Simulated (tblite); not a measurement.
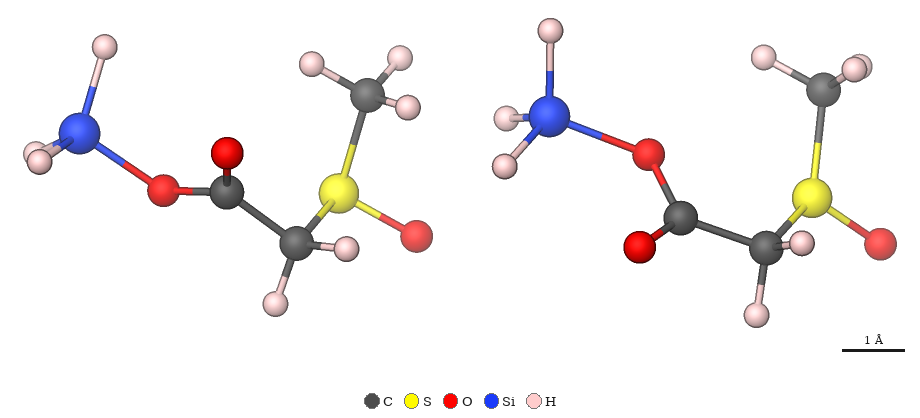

Two geometries of C$_{3}$H$_{8}$O$_{3}$SSi, drawn at one scale. One is the start of a relaxation, the other its converged end. A ball-and-stick model, seen at a tilt.

The calculation used GFN2-xTB geometry optimisation, gas phase (tblite). 

Which one is relaxed?

Answer. The left one is the relaxed one. The atom that moves furthest after the best rigid fit is an O atom (1.70 Å). Largest moves by element: O 1.70 Å, H 0.68 Å, S 0.45 Å, C 0.43 Å, Si 0.33 Å. Near-neighbour distances that change, for instance: C–S 1.762 → 1.886 Å, C–S 1.761 → 1.843 Å, O–Si 1.747 → 1.667 Å, C–O 1.406 → 1.327 Å. Among the angles between lasting bonds that change: C–S–C 115.7° → 95.3°, C–S–O 117.1° → 105.7°, O–S–C 115.6° → 104.6°. Among other motions, groups turn about C–C by about 65°, O–Si by about 55°. The energy falls by 49.4 kcal/mol in 169 geometry steps.

Run time: the GFN2-xTB geometry optimisation behind this (16 atoms in its input) needed 2.1 s of wall time on one thread of Intel Xeon Platinum 8259CL, with a peak memory of 0.18 GiB. The host was shared with other jobs.
